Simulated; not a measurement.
# Breaking a chain at one bond: linear Ga chain

Runs of a linear Ga chain, by PBE; each point is a run of its own. Both spins are treated alike. The vertical scale is logarithmic.

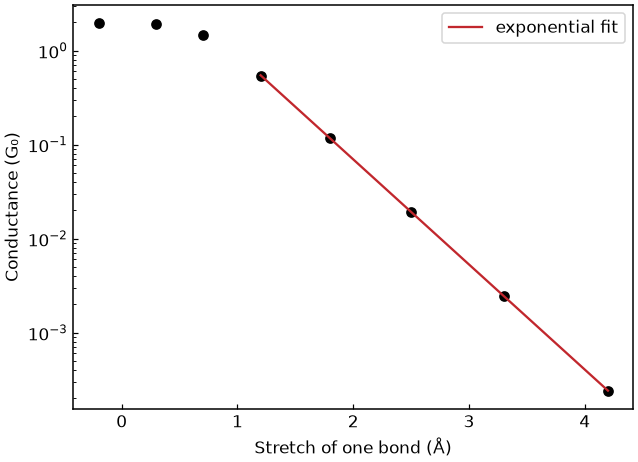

With the bond near its usual length the chain conducts 1.97 G₀; stretched by 4.2 Å it has 0.00024 G₀ left. Beyond 0.9 Å of stretch the conductance falls by a factor e for every 0.39 Å, which is a decay of β = 2.57 per Å. Single conductances are uncertain: the largest of the program's own error estimates, for steps of the potential in the leads, reaches 15 %, and others add to it.

Unless a measurement is named, the values are calculated.

Wall times in the study that this comes from, which may hold more runs than are used here (SCF, transmission and DOS, PBE, Ga, 13 atoms, cutoff 420 eV), all on 4 threads of Intel Xeon 6975P-C (Granite Rapids), shared host:

| k-mesh | runs | wall time |
| --- | --- | --- |
| 1×1×5 | 1 | 21 s |
| 1×1×4 | 7 | 23 to 26 s each |
